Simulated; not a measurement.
# Si on Ru(0001): change of the work function, part 2 of 4

Aim: the work function of Ru(0001) at several coverages of Si (fcc site), and the dipole that each adsorbate carries.

Plane-wave DFT, PBE, built-in PAW.

So far, work function, upper face (eV): step 2 (the clean slab) 5.05.

## Step 3: Adsorbate added, k-mesh 4×4×1, coverage 0.111 ML

System of this step: Si/Ru(0001). The cell holds 37 atoms: 36 Ru and 1 Si. Cell: a = 8.100 Å, b = 8.100 Å, c = 26.521 Å, α = 90.0°, β = 90.0°, γ = 60.0°. Vacuum lies along c.

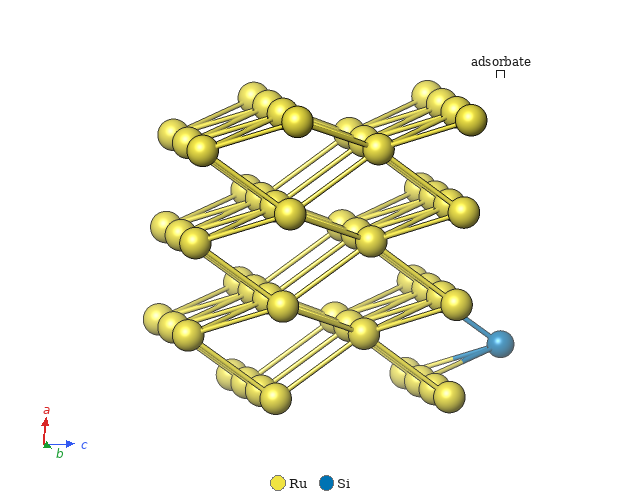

The cell of this step (ruthenium yellow, silicon blue). Bonds to atoms that aren't drawn are left out. Some periodic images of atoms are drawn too.

The clean slab as it ended is repeated in the plane and the adsorbate is set on one face; the cell's size fixes the coverage, and the k-mesh shrinks with it to keep the sampling density about even. Adsorbate and upper layers relax, since the dipole depends on the height.

File input.yaml:

```yaml
crystal:
  lattice:
    - [8.1, 0.0, 0.0]
    - [4.05, 7.0148057706, 0.0]
    - [0.0, 0.0, 26.5207320389]
  atoms:
    - { symbol: Ru, position: [0.2222222222, 0.2222222222, 0.3393571485] }
    - { symbol: Ru, position: [0.0, 0.0, 0.419988407] }
    - { symbol: Ru, position: [0.2222222222, 0.2222222222, 0.5013507445] }
    - { symbol: Ru, position: [0.0, 0.0, 0.5799729522] }
    - { symbol: Ru, position: [0.2222222222, 0.5555555556, 0.3393571485] }
    - { symbol: Ru, position: [0.0, 0.3333333333, 0.419988407] }
    - { symbol: Ru, position: [0.2222222222, 0.5555555556, 0.5013507445] }
    - { symbol: Ru, position: [0.0, 0.3333333333, 0.5799729522] }
    - { symbol: Ru, position: [0.2222222222, 0.8888888889, 0.3393571485] }
    - { symbol: Ru, position: [0.0, 0.6666666667, 0.419988407] }
    - { symbol: Ru, position: [0.2222222222, 0.8888888889, 0.5013507445] }
    - { symbol: Ru, position: [0.0, 0.6666666667, 0.5799729522] }
    - { symbol: Ru, position: [0.5555555556, 0.2222222222, 0.3393571485] }
    - { symbol: Ru, position: [0.3333333333, 0.0, 0.419988407] }
    - { symbol: Ru, position: [0.5555555556, 0.2222222222, 0.5013507445] }
    - { symbol: Ru, position: [0.3333333333, 0.0, 0.5799729522] }
    - { symbol: Ru, position: [0.5555555556, 0.5555555556, 0.3393571485] }
    - { symbol: Ru, position: [0.3333333333, 0.3333333333, 0.419988407] }
    - { symbol: Ru, position: [0.5555555556, 0.5555555556, 0.5013507445] }
    - { symbol: Ru, position: [0.3333333333, 0.3333333333, 0.5799729522] }
    - { symbol: Ru, position: [0.5555555556, 0.8888888889, 0.3393571485] }
    - { symbol: Ru, position: [0.3333333333, 0.6666666667, 0.419988407] }
    - { symbol: Ru, position: [0.5555555556, 0.8888888889, 0.5013507445] }
    - { symbol: Ru, position: [0.3333333333, 0.6666666667, 0.5799729522] }
    - { symbol: Ru, position: [0.8888888889, 0.2222222222, 0.3393571485] }
    - { symbol: Ru, position: [0.6666666667, 0.0, 0.419988407] }
    - { symbol: Ru, position: [0.8888888889, 0.2222222222, 0.5013507445] }
    - { symbol: Ru, position: [0.6666666667, 0.0, 0.5799729522] }
    - { symbol: Ru, position: [0.8888888889, 0.5555555556, 0.3393571485] }
    - { symbol: Ru, position: [0.6666666667, 0.3333333333, 0.419988407] }
    - { symbol: Ru, position: [0.8888888889, 0.5555555556, 0.5013507445] }
    - { symbol: Ru, position: [0.6666666667, 0.3333333333, 0.5799729522] }
    - { symbol: Ru, position: [0.8888888889, 0.8888888889, 0.3393571485] }
    - { symbol: Ru, position: [0.6666666667, 0.6666666667, 0.419988407] }
    - { symbol: Ru, position: [0.8888888889, 0.8888888889, 0.5013507445] }
    - { symbol: Ru, position: [0.6666666667, 0.6666666667, 0.5799729522] }
    - { symbol: Si, position: [0.1111111111, 0.1111111111, 0.6606428515] }
kpoints:
  mp_grid: { grid: [4, 4, 1] }
hamiltonian:
  xc: pbe
scf:
  occupations: { method: fermi_dirac, width: 0.1 }
  convergence: { dr2_threshold: 1.0e-08 }
efield:
  axis: 3
  dipole_correction: true
  ramp_position: 0.97
  ramp_width: 0.06
relax:
  f_tol: 0.02
  max_steps: 60
  constraints:
    - { sites: [0, 1, 4, 5, 8, 9, 12, 13, 16, 17, 20, 21, 24, 25, 28, 29, 32, 33] }
output:
  write_potential: true
  write_density: true
  volumetric_format: npy
```

The run is started by

```
$ dft run input.yaml --threads 4 --pin off --max-ram 16384MiB --backend cpu --events-out ev --progress --plain --runs-dir out
```

Numbers of over 12 decimals in the logs are rounded to 6 here.

Log:

```text
[...]
Crystal: 37 atoms, lattice volume = 1506.906 Å³
Basis set: ecut = 420 eV, 29495 PW (Γ), exchange–correlation on 120×120×360 points (8 copies of the dense FFT grid, shifted against one another)
Bands: 348, of which v1, the nominal top of the filled ones, is band 290 counted from 1 (289 counted from 0)
Symmetry: 6 space group operations
[...]
k-points: 4 of 16 (time reversal used)
[...]
SCF iter   1: F=—  HF=-212250.766628 eV  |F-HF|=—  |Δ(HF+E_count)|=         —  Δρ=8.97e-3  dr2=7.46e0  ethr=1.77e-3  p=0.085 e·Å  D=1.02e-2 V/Å  ΔV_dip=-0.27 eV  dr2_dipole=6.00e-1  V_vac-E_F(+/−)=4.49/4.76 eV  ⟨swp⟩=8.0  Hψ=5986  notcnv=0  defer=1
[...]
SCF iter  10: F=-212250.586327 eV  HF=-212250.586327 eV  |F-HF|=6.18e-8  |Δ(HF+E_count)|=   1.09e-7  Δρ=5.66e-7  dr2=6.60e-9  ethr=1.72e-12  p=0.024 e·Å  D=2.85e-3 V/Å  ΔV_dip=-0.08 eV  dr2_dipole=6.59e-11  V_vac-E_F(+/−)=5.00/5.08 eV  ⟨swp⟩=10.2  Hψ=10210  notcnv=0
SCF 1 converged in 10 iterations: F = -212250.586327 eV  dr2 = 6.60e-9
[...]
relax step   1: F+E_penalty+E_count = -212250.58632692 eV  Δ(F+E_penalty+E_count) = +0.000e0 eV  max|allowed force component| = 2.153e0 eV/Å  Δτ_max = 0.0000 Å  (10 SCF iters, accepted)
[...]
SCF iter  10: F=-212251.001139 eV  HF=-212251.001139 eV  |F-HF|=1.12e-7  |Δ(HF+E_count)|=   5.69e-7  Δρ=4.20e-7  dr2=2.43e-9  ethr=1.72e-12  p=0.021 e·Å  D=2.58e-3 V/Å  ΔV_dip=-0.07 eV  dr2_dipole=4.21e-12  V_vac-E_F(+/−)=5.00/5.07 eV  ⟨swp⟩=10.0  Hψ=9842  notcnv=0
SCF 2 converged in 10 iterations: F = -212251.001139 eV  dr2 = 2.43e-9
relax step   2: F+E_penalty+E_count = -212251.00113875 eV  Δ(F+E_penalty+E_count) = -4.148e-1 eV  max|allowed force component| = 7.687e-1 eV/Å  Δτ_max = 0.1949 Å  (10 SCF iters, accepted)
SCF iter   1: F=—  HF=-212251.076626 eV  |F-HF|=—  |Δ(HF+E_count)|=         —  Δρ=2.13e-3  dr2=9.69e-2  ethr=1.15e-3  p=0.021 e·Å  D=2.58e-3 V/Å  ΔV_dip=-0.07 eV  dr2_dipole=2.12e-4  V_vac-E_F(+/−)=5.01/5.08 eV  ⟨swp⟩=4.2  Hψ=2676  notcnv=0  defer=5
[...]
SCF iter   9: F=-212251.059776 eV  HF=-212251.059776 eV  |F-HF|=1.49e-7  |Δ(HF+E_count)|=   4.39e-7  Δρ=6.61e-7  dr2=9.19e-9  ethr=1.72e-12  p=0.032 e·Å  D=3.85e-3 V/Å  ΔV_dip=-0.10 eV  dr2_dipole=9.09e-10  V_vac-E_F(+/−)=4.97/5.07 eV  ⟨swp⟩=8.5  Hψ=10964  notcnv=0
SCF 3 converged in 9 iterations: F = -212251.059776 eV  dr2 = 9.19e-9
[...]
relax step   3: F+E_penalty+E_count = -212251.05977625 eV  Δ(F+E_penalty+E_count) = -5.864e-2 eV  max|allowed force component| = 1.500e-1 eV/Å  Δτ_max = 0.1337 Å  (9 SCF iters, accepted)
[...]
relax step   4: F+E_penalty+E_count = -212251.06282266 eV  Δ(F+E_penalty+E_count) = -3.046e-3 eV  max|allowed force component| = 5.374e-2 eV/Å  Δτ_max = 0.0279 Å  (9 SCF iters, accepted)
SCF iter   1: F=—  HF=-212251.063172 eV  |F-HF|=—  |Δ(HF+E_count)|=         —  Δρ=4.95e-4  dr2=1.86e-2  ethr=1.84e-5  p=0.030 e·Å  D=3.58e-3 V/Å  ΔV_dip=-0.09 eV  dr2_dipole=4.70e-3  V_vac-E_F(+/−)=4.98/5.07 eV  ⟨swp⟩=2.0  Hψ=2324  notcnv=0  defer=5
[...]
SCF iter   8: F=-212251.064043 eV  HF=-212251.064043 eV  |F-HF|=2.17e-8  |Δ(HF+E_count)|=   4.64e-8  Δρ=3.39e-7  dr2=3.01e-9  ethr=1.72e-12  p=0.030 e·Å  D=3.62e-3 V/Å  ΔV_dip=-0.10 eV  dr2_dipole=4.64e-12  V_vac-E_F(+/−)=4.98/5.07 eV  ⟨swp⟩=10.0  Hψ=9897  notcnv=0
SCF 5 converged in 8 iterations: F = -212251.064043 eV  dr2 = 3.01e-9
relax step   5: F+E_penalty+E_count = -212251.06404271 eV  Δ(F+E_penalty+E_count) = -1.220e-3 eV  max|allowed force component| = 5.497e-3 eV/Å  Δτ_max = 0.0086 Å  (8 SCF iters, accepted)
NSCF: frozen V_eff on 4 k-points
[...]
SCF converged after 8 iterations
Free energy (F): -212251.064043 eV
[...]
Internal energy: -212249.649957 eV  (E = F + TS)
E sigma→0 (E₀):  -212250.357000 eV
Entropy (-TS):   -1.414085 eV (-38.219 meV/atom)
Fermi energy:    4.426215 eV
Dipole field:    D = 0.003615 V/Å  (p = 0.030106 e·Å, saw-weighted, corrected)
Work function:   Φ+ = 4.9751 eV   Φ− = 5.0709 eV
[...]
--- Forces (eV/Å), atoms counted from 1 ---
  atom   1  Ru     0.01362632     0.00786716     0.45996554
  atom   2  Ru     0.03969611     0.02291856    -0.36031299
  atom   3  Ru    -0.00002751    -0.00001588     0.00059564
  atom   4  Ru     0.00476019     0.00274830     0.00169017
  atom   5  Ru    -0.02394075     0.01382220     0.51738754
  atom   6  Ru    -0.00000000    -0.04583712    -0.36031299
  atom   7  Ru     0.00051289    -0.00029612    -0.00095617
  atom   8  Ru     0.00000000    -0.00549660     0.00169017
  atom   9  Ru     0.00000000    -0.01573432     0.45996554
  atom  10  Ru     0.05995715    -0.03461628    -0.52403925
  atom  11  Ru    -0.00000000     0.00003177     0.00059564
  atom  12  Ru    -0.00029209     0.00016864    -0.00007660
  atom  13  Ru     0.00000000    -0.02764439     0.51738754
  atom  14  Ru    -0.03969611     0.02291856    -0.36031299
  atom  15  Ru     0.00000000     0.00059223    -0.00095617
  atom  16  Ru    -0.00476019     0.00274830     0.00169017
  atom  17  Ru     0.02394075     0.01382220     0.51738754
  atom  18  Ru    -0.00333861    -0.00192755    -0.51188291
  atom  19  Ru    -0.00051289    -0.00029612    -0.00095617
  atom  20  Ru     0.00149021     0.00086037    -0.00073300
  atom  21  Ru    -0.00944453     0.00545280     0.42163745
  atom  22  Ru    -0.00000000     0.00385509    -0.51188291
  atom  23  Ru     0.00163723    -0.00094526    -0.00271914
  atom  24  Ru     0.00000000    -0.00172074    -0.00073300
  atom  25  Ru    -0.01362632     0.00786716     0.45996554
  atom  26  Ru    -0.00000000     0.06923255    -0.52403925
  atom  27  Ru     0.00002751    -0.00001588     0.00059564
  atom  28  Ru     0.00000000    -0.00033727    -0.00007660
  atom  29  Ru     0.00000000    -0.01090560     0.42163745
  atom  30  Ru     0.00333861    -0.00192755    -0.51188291
  atom  31  Ru     0.00000000     0.00189051    -0.00271914
  atom  32  Ru    -0.00149021     0.00086037    -0.00073300
  atom  33  Ru     0.00944453     0.00545280     0.42163745
  atom  34  Ru    -0.05995715    -0.03461628    -0.52403925
  atom  35  Ru    -0.00163723    -0.00094526    -0.00271914
  atom  36  Ru     0.00029209     0.00016864    -0.00007660
  atom  37  Si    -0.00000000    -0.00000000    -0.00169037
  max |Σ_I F_I| component: 2.15e-5 eV/Å
--- Band table (eV) ---
  k-point 0: bands = [... 286 lower, 4.6308, 4.7237, 4.7276, 4.7276, 4.7490, 4.7593, 4.7593, 4.7994, ... 54 higher]
  k-point 1: bands = [... 286 lower, 4.3584, 4.3750, 4.3952, 4.4676, 4.4699, 4.5267, 4.5591, 4.6346, ... 54 higher]
  k-point 2: bands = [... 286 lower, 4.1372, 4.1668, 4.3502, 4.3863, 4.4399, 4.4708, 4.5130, 4.6355, ... 54 higher]
  k-point 3: bands = [... 286 lower, 4.1691, 4.2091, 4.2476, 4.2975, 4.3195, 4.4233, 4.4617, 4.4823, ... 54 higher]
--- Relaxed structure (5 steps of the walk, 5 accepted, 0 SCFs on fresh bases) ---
  F+E_penalty+E_count = -212251.06404271 eV   max|allowed force component| = 5.497e-3 eV/Å
  atoms:
    - { symbol: Ru, position: [0.222222, 0.222222, 0.3393571485] }
    - { symbol: Ru, position: [1.1111101403313755e-11, 1.1111101403313757e-11, 0.419988407] }
    - { symbol: Ru, position: [0.221866, 0.221866, 0.501220] }
    - { symbol: Ru, position: [-0.0026441, -0.0026441, 0.582215] }
    - { symbol: Ru, position: [0.222222, 0.555556, 0.3393571485] }
    - { symbol: Ru, position: [1.1111112030448567e-11, 0.333333, 0.419988407] }
    - { symbol: Ru, position: [0.221421, 0.555956, 0.501324] }
    - { symbol: Ru, position: [-0.0026441, 0.338622, 0.582215] }
    - { symbol: Ru, position: [0.222222, 0.888889, 0.3393571485] }
    - { symbol: Ru, position: [-2.2222224060897133e-11, 0.666667, 0.419988407] }
    - { symbol: Ru, position: [0.221866, 0.889602, 0.501220] }
    - { symbol: Ru, position: [0.00137658, 0.665978, 0.579378] }
    - { symbol: Ru, position: [0.555556, 0.222222, 0.3393571485] }
    - { symbol: Ru, position: [0.333333, 1.1111101403313757e-11, 0.419988407] }
    - { symbol: Ru, position: [0.555956, 0.221421, 0.501324] }
    - { symbol: Ru, position: [0.338622, -0.0026441, 0.582215] }
    - { symbol: Ru, position: [0.555556, 0.555556, 0.3393571485] }
    - { symbol: Ru, position: [0.333333, 0.333333, 0.419988407] }
    - { symbol: Ru, position: [0.555956, 0.555956, 0.501324] }
    - { symbol: Ru, position: [0.334725, 0.334725, 0.579852] }
    - { symbol: Ru, position: [0.555556, 0.888889, 0.3393571485] }
    - { symbol: Ru, position: [0.333333, 0.666667, 0.419988407] }
    - { symbol: Ru, position: [0.555429, 0.888952, 0.500570] }
    - { symbol: Ru, position: [0.334725, 0.663883, 0.579852] }
    - { symbol: Ru, position: [0.888889, 0.222222, 0.3393571485] }
    - { symbol: Ru, position: [0.666667, -2.2222234688031943e-11, 0.419988407] }
    - { symbol: Ru, position: [0.889602, 0.221866, 0.501220] }
    - { symbol: Ru, position: [0.665978, 0.00137658, 0.579378] }
    - { symbol: Ru, position: [0.888889, 0.555556, 0.3393571485] }
    - { symbol: Ru, position: [0.666667, 0.333333, 0.419988407] }
    - { symbol: Ru, position: [0.888952, 0.555429, 0.500570] }
    - { symbol: Ru, position: [0.663883, 0.334725, 0.579852] }
    - { symbol: Ru, position: [0.888889, 0.888889, 0.3393571485] }
    - { symbol: Ru, position: [0.666667, 0.666667, 0.419988407] }
    - { symbol: Ru, position: [0.888952, 0.888952, 0.500570] }
    - { symbol: Ru, position: [0.665978, 0.665978, 0.579378] }
    - { symbol: Si, position: [0.111111, 0.111111, 0.649148] }
```

Run time: 9.6 min. Hardware: 4 threads of Arm Neoverse V1, shared host; peak memory 8.8 GiB; 28 min of CPU time.

Step by step:

```
step  energy less that of the first step (eV)  largest force component (eV/Å)
   1                                   0.0000                          2.1532
   2                                  -0.4148                          0.7687
   3                                  -0.4734                          0.1500
   4                                  -0.4765                          0.0537
   5                                  -0.4777                          0.0055
```

The run keeps the 6 symmetry operations that it works with, so distortions that break them were not tested.

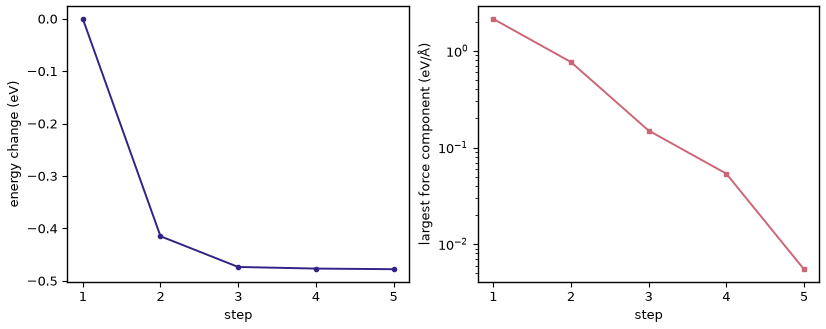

Energy and largest force along the relaxation.

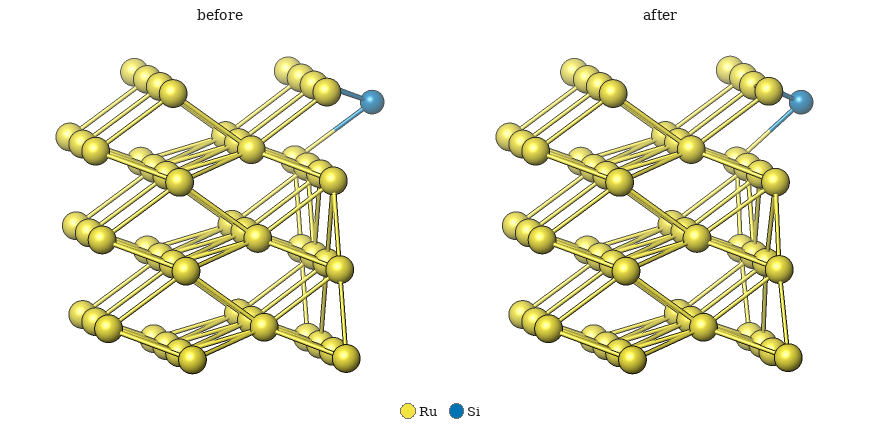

Before and after, at one scale. Bonds to atoms that aren't drawn are left out.

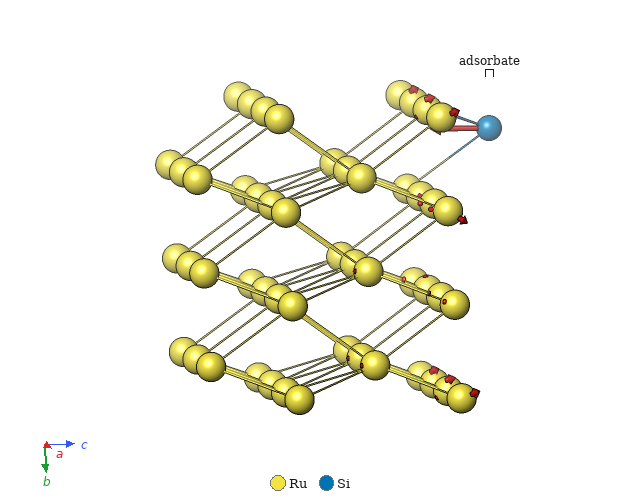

Displacements in the relaxation, exaggerated; the longest in the cell stands for 0.30 Å. Bonds to atoms that aren't drawn are left out. Some periodic images of atoms are drawn too.

The atoms that moved most (Å):

```
atom      dx      dy      dz  length
Si37   0.000   0.000  -0.305   0.305
 Ru4  -0.032  -0.019   0.059   0.070
 Ru8   0.000   0.037   0.059   0.070
Ru16   0.032  -0.019   0.059   0.070
Ru35   0.001   0.000  -0.021   0.021
Ru23  -0.001   0.000  -0.021   0.021
Ru31   0.000  -0.001  -0.021   0.021
Ru32  -0.017   0.010  -0.003   0.020
```

Final coordinates:

```cif
data_structure
_symmetry_space_group_name_H-M 'P 1'
_symmetry_Int_Tables_number 1
_cell_length_a 8.1000
_cell_length_b 8.1000
_cell_length_c 26.5207
_cell_angle_alpha 90.000
_cell_angle_beta 90.000
_cell_angle_gamma 60.000
_cell_volume 1506.91
loop_
_atom_site_label
_atom_site_type_symbol
_atom_site_fract_x
_atom_site_fract_y
_atom_site_fract_z
_atom_site_occupancy
Ru1 Ru 0.22222 0.22222 0.33936 1
Ru2 Ru 0.00000 0.00000 0.41999 1
Ru3 Ru 0.22187 0.22187 0.50122 1
Ru4 Ru 0.99736 0.99736 0.58221 1
Ru5 Ru 0.22222 0.55556 0.33936 1
Ru6 Ru 0.00000 0.33333 0.41999 1
Ru7 Ru 0.22142 0.55596 0.50132 1
Ru8 Ru 0.99736 0.33862 0.58221 1
Ru9 Ru 0.22222 0.88889 0.33936 1
Ru10 Ru 0.00000 0.66667 0.41999 1
Ru11 Ru 0.22187 0.88960 0.50122 1
Ru12 Ru 0.00138 0.66598 0.57938 1
Ru13 Ru 0.55556 0.22222 0.33936 1
Ru14 Ru 0.33333 0.00000 0.41999 1
Ru15 Ru 0.55596 0.22142 0.50132 1
Ru16 Ru 0.33862 0.99736 0.58221 1
Ru17 Ru 0.55556 0.55556 0.33936 1
Ru18 Ru 0.33333 0.33333 0.41999 1
Ru19 Ru 0.55596 0.55596 0.50132 1
Ru20 Ru 0.33472 0.33472 0.57985 1
Ru21 Ru 0.55556 0.88889 0.33936 1
Ru22 Ru 0.33333 0.66667 0.41999 1
Ru23 Ru 0.55543 0.88895 0.50057 1
Ru24 Ru 0.33472 0.66388 0.57985 1
Ru25 Ru 0.88889 0.22222 0.33936 1
Ru26 Ru 0.66667 0.00000 0.41999 1
Ru27 Ru 0.88960 0.22187 0.50122 1
Ru28 Ru 0.66598 0.00138 0.57938 1
Ru29 Ru 0.88889 0.55556 0.33936 1
Ru30 Ru 0.66667 0.33333 0.41999 1
Ru31 Ru 0.88895 0.55543 0.50057 1
Ru32 Ru 0.66388 0.33472 0.57985 1
Ru33 Ru 0.88889 0.88889 0.33936 1
Ru34 Ru 0.66667 0.66667 0.41999 1
Ru35 Ru 0.88895 0.88895 0.50057 1
Ru36 Ru 0.66598 0.66598 0.57938 1
Si37 Si 0.11111 0.11111 0.64915 1
```

This step gave:

- energy at zero smearing: -212250.3570 eV
- work function, upper face: 4.975 eV
- work function, lower face: 5.071 eV
- dipole along the normal: 0.03011 e·Å
- step between the vacuum levels: -0.09586 eV

Running mean over 2.138 Å of the planar mean; the ramp of the sawtooth is left out. Electron's electrostatic potential energy less the Fermi level against z:

```
z (Å)  electron's electrostatic potential energy less the Fermi level (eV)
    4                                                                 5.07
    6                                                                 4.98
    8                                                                -6.26
   10                                                                -14.7
   12                                                                -14.7
   14                                                                -15.1
   16                                                                -11.9
   18                                                                 3.67
   20                                                                 4.96
   22                                                                 4.97
```

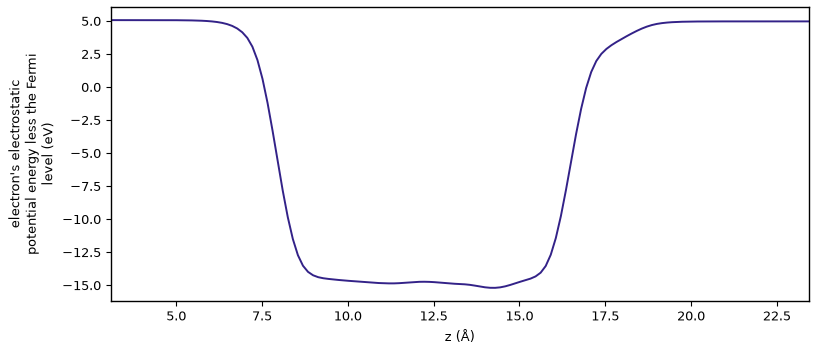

Electron's electrostatic potential energy less the Fermi level, plotted against z.

The relaxation took 5 steps and lowered the energy by 0.48 eV; the largest force on the free atoms ends at 0.0055 eV/Å.

The covered face has 4.98 eV, -0.07 eV against the clean one; the bare back face has moved by -0.00 eV, a measure of how thin the slab is.

(Part 2 of 4 ends here.)

[Logs are printed without paths, hosts, clocks, repeated set-up lines and the standing remarks that a program may print on its own settings, such as how far it seeks lower states.]

[Hosts, paths, dates, database ids (printed as entryN), source tags and the programs' standing remarks are cut or masked in the printed files.]

[Maps of the electrostatic potential energy from the program leave out the sawtooth potential of an applied field or a dipole correction, so their vacuum need not be flat; planar profiles and work functions include it.]
